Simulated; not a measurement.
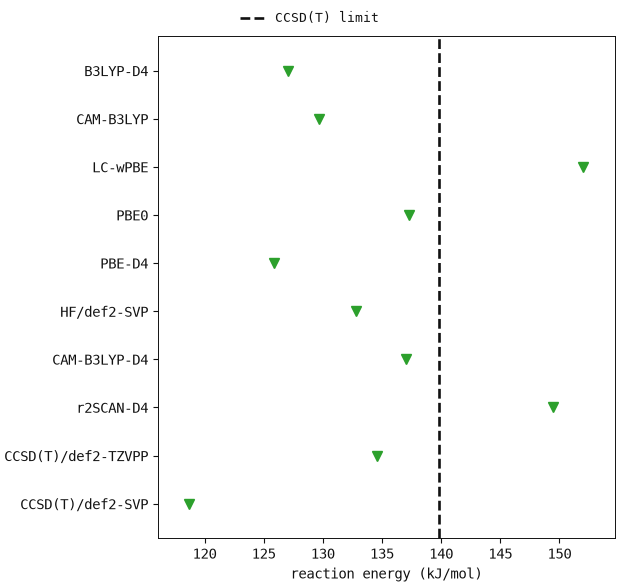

Electronic reaction energy of CH₈O₂Si₂ (C[SiH](O)O[SiH3]) → CH₄ (C) + Si₂H₄O₂ (O[Si]O[SiH3]) [singlet] (SMILES in brackets) at several levels (functionals in def2-TZVPP unless a basis is named), isolated molecules at PBE0-D4 triple-zeta geometries, minima by their frequencies, no zero-point or thermal terms. The line is frozen-core CCSD(T) at the basis limit (MP2 extrapolated from triple and quadruple zeta, plus CCSD(T) less MP2 in a smaller set). No dispersion term is added to CAM-B3LYP, LC-wPBE and PBE0. The distance of HF/def2-SVP, CCSD(T)/def2-TZVPP and CCSD(T)/def2-SVP to the limit includes basis error. The limit lies 5.3 kJ/mol from CCSD(T)/def2-TZVPP, so the line itself is uncertain by a part of that.

### What range do the values span, the line included?

From 118.7 kJ/mol (CCSD(T)/def2-SVP) to 152.0 kJ/mol (LC-wPBE).

### Which level comes closest to the line (CCSD(T) limit), and which misses most?

Closest PBE0 (137.3 kJ/mol), against 139.8 kJ/mol; farthest CCSD(T)/def2-SVP (118.7 kJ/mol).

Known limits of this run: one conformer of each flexible molecule.
